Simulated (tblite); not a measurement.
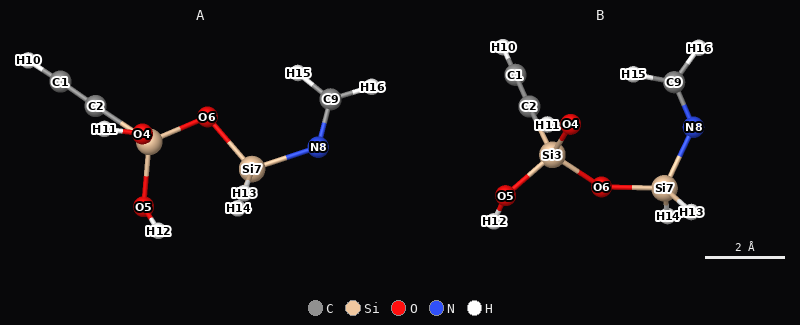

Two geometries of C3H7NO3Si2, drawn at one scale. One is the start of a relaxation, the other its converged end. The picture is a ball-and-stick view, seen at a tilt.

All numbers below come from GFN2-xTB geometry optimisation, gas phase in tblite. 

Which of the two is the end point?

Structure B is the relaxed one. The energy falls by 1.442 eV in 167 geometry steps. The atom that moves furthest after the best rigid fit is H16 (2.10 Å). By element the largest moves are H 2.10 Å, O 1.79 Å, C 1.50 Å, N 0.86 Å, Si 0.62 Å. Among the contacts that change: Si3–Si7 2.738 → 3.114 Å, O6–Si7 1.743 → 1.628 Å, Si3–O5 1.721 → 1.627 Å, Si3–O4 1.707 → 1.621 Å. Bond angles that change, for instance: Si3–O6–Si7 104.9° → 147.4°, Si3–O4–H11 107.5° → 118.6°, H13–Si7–H14 107.8° → 117.4°. Among other motions, groups turn about Si3–O5 by about 140°, O6–Si7 by about 140°, Si3–O6 by about 125°.

Run time: the GFN2-xTB geometry optimisation behind this (16 atoms in its input) took 2.6 s (wall time) on one thread of Arm Neoverse N1, with a peak memory of 0.18 GiB. The host was shared, so the time is rough.
